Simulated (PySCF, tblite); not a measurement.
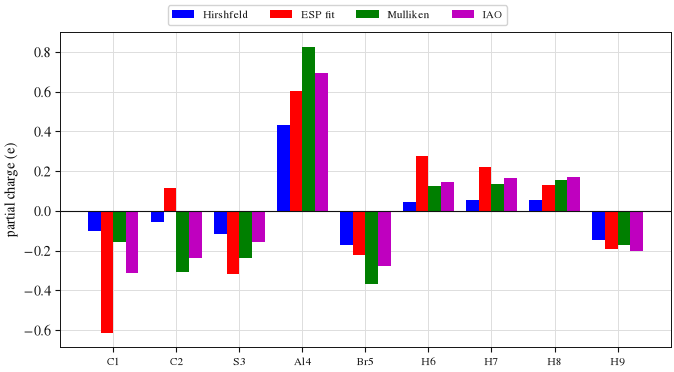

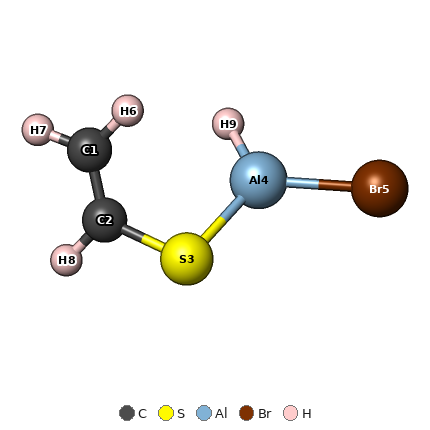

Atomic charges of C₂H₄AlBrS, SMILES C=C[S][AlH][Br], singlet by 4 schemes, PBE0/pcSseg-1 with PySCF, at a GFN2-xTB geometry (a minimum by its frequencies).

Q: Which atom is the most negative in each scheme?

A: Hirshfeld: Br5 (−0.17 e); ESP fit: C1 (−0.61 e); Mulliken: Br5 (−0.37 e); IAO: C1 (−0.31 e).

Q: On which atom do the schemes disagree most?

A: On C1: Hirshfeld −0.10, ESP fit −0.61, Mulliken −0.16, IAO −0.31 e.

Caveats: the tight-binding geometry is rougher than a DFT one and adds to the error; one conformer of a flexible molecule.
